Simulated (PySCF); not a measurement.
# AlN (triplet): what the fields show

```xyz
2

Al    0.0000    0.0000   -0.6126
N     0.0000    0.0000    1.1804
```

Computed with PBE0/def2-TZVP, non-relativistic Hamiltonian with scalar-relativistic core potentials where named, at a bond length of 1.793 Å in PySCF 2.14.0.

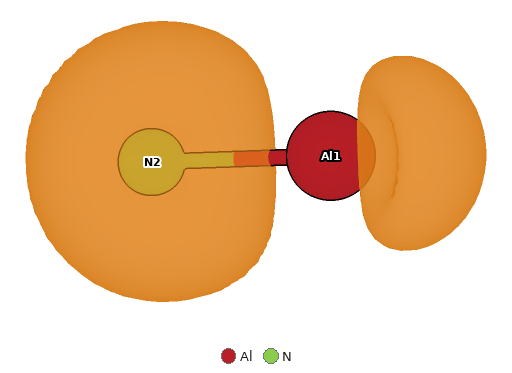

Figure 1. Isosurfaces of the spin density at +0.04 (orange) and −0.04 e/Å³ (purple), seen from one side.

Describe the spin distribution.

Answer. The unpaired spin (2 electrons) lies mostly on N2 (about 1.5) and Al1 (about 0.5), in electrons by Hirshfeld's partition.

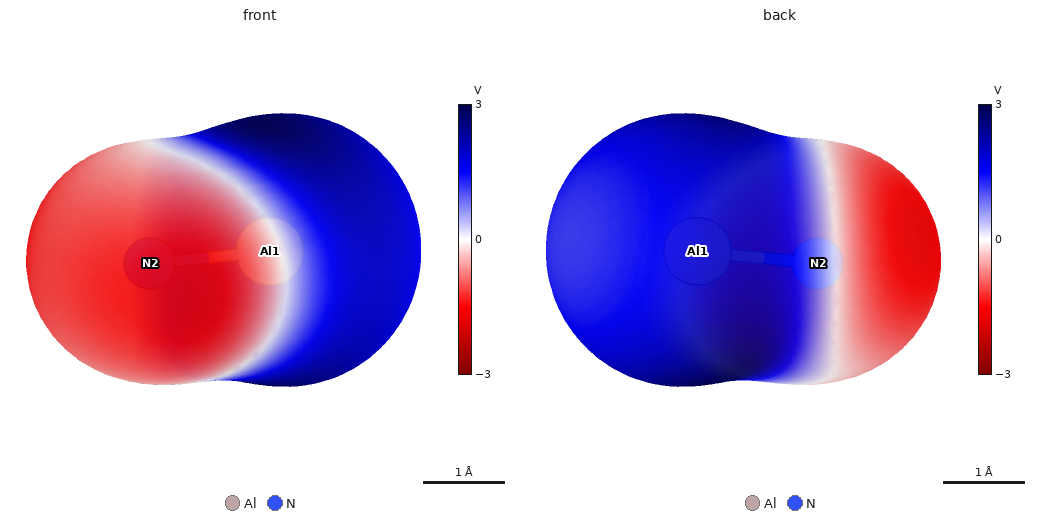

Figure 2. The molecular electrostatic potential painted on the density surface at 0.004 e/bohr³, seen from the front and from behind; red is negative and blue positive.

Where is the surface potential most negative and most positive?

Answer. The most negative region (about −1.7 V, or −39 kcal/mol for a unit charge) lies over N2, the most positive (about +2.9 V, or +67 kcal/mol for a unit charge) over Al1. N2 is a likely acceptor of a hydrogen bond.

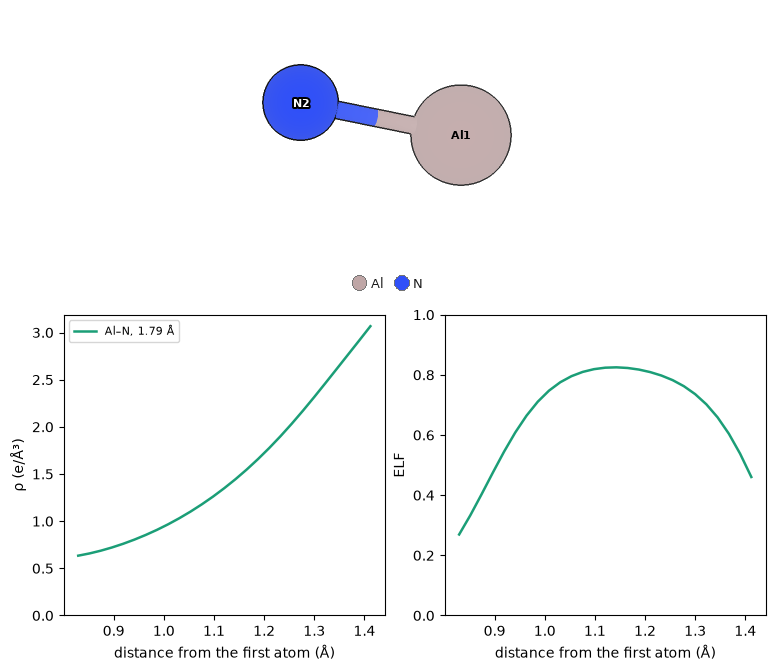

Figure 3. Total electron density and ELF along straight lines between neighbouring atoms. The curves leave out the atomic cores. The structure is drawn too.

What can be read from the curves?

Answer. Al–N (1.79 Å): the density is about 0.72 e/Å³ at the midpoint; the ELF peaks at about 0.85 in the valence shell of N, 0.6 Å from its nucleus, and is about 0.50 at the midpoint.
